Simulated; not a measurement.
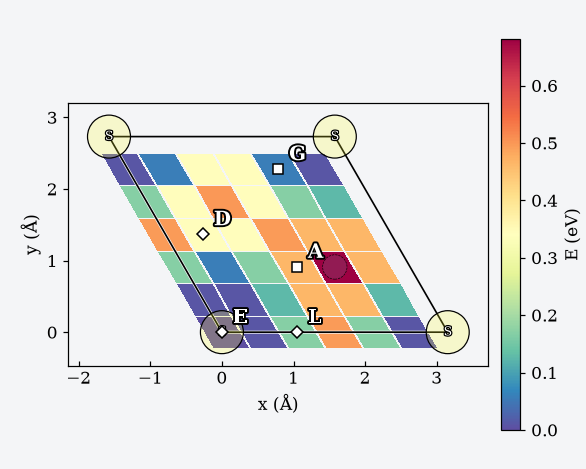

F on a two-dimensional sheet of MoS₂ of the 1H type (12 atoms of substrate and one adsorbate in a 2 × 2 cell). F is moved over the surface cell; relaxed at each place: the height of the adsorbate's atoms; substrate rigid; the origin of the map has the adsorbate above S5. Places are given modulo a cell vector. The map is drawn in real space over the plane of the surface. Grid: 6 × 6 points; 10 points were computed and 26 follow by symmetry. Places are given in fractions of the 1 × 1 surface cell. Energies: eV, counted from the lowest grid point. The magnetic moment jumps between some neighbouring points. Theory: DFT PBE+D3(BJ), scalar-relativistic, plane waves, PAW. Settings: cutoff 420 eV, k-mesh 6×6×1, gaussian smearing 0.05 eV, spin-polarised.

In the figure: one coloured cell a grid point, labelled circles for the atoms of the top layer and small ones for the second layer, the outline of one cell of the plane, lettered points.

Is E the lowest point of the computed grid?

Answer. Yes. E, at the top site over a surface S atom, (0/6, 0/6) of the cell vectors, has the lowest energy of the grid.

Rank the lettered points by energy, lowest first.

Answer. E (0.000 eV), G (0.056 eV), L (0.168 eV), D (0.346 eV), A (0.464 eV).

PAW datasets: the set soft_1.

The run behind this (13 atoms in its input) needed 33 min of wall time on 4 threads of Arm Neoverse V2. The command was `dft run input.yaml --threads 4 --pin off --max-ram 12288MiB --backend cpu --events-out ev --progress --plain --runs-dir out`. The host was shared, and the program was a development build.
